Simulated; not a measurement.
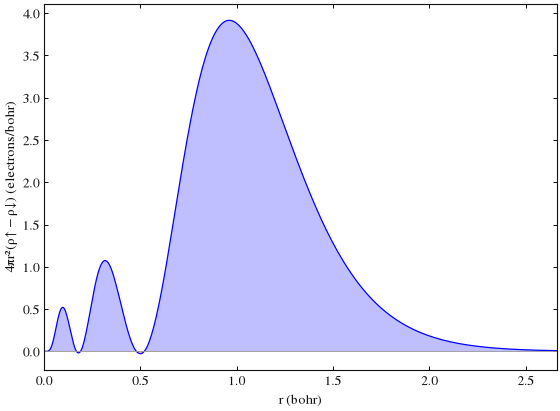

System: Po⁹⁺ (Z = 84, 75 electrons), configuration [Xe] 4f14 5d7 (high spin). Method: non-relativistic Kohn-Sham, PBE, spin-polarised, spherical densities, point nucleus; computed with the in-house radial solver.

The plot shows the radial spin density.

Describe it and give its main numbers.

The curve integrates to 3 unpaired electrons, held by 5d (+3). Its largest value, 3.92 electrons/bohr, lies near r = 0.97 bohr. Regions of the opposite sign are negligible. At the nucleus the spin density is −2.65 bohr⁻³.

Cost: the run behind this took 0.29 s on one thread (processor not recorded).
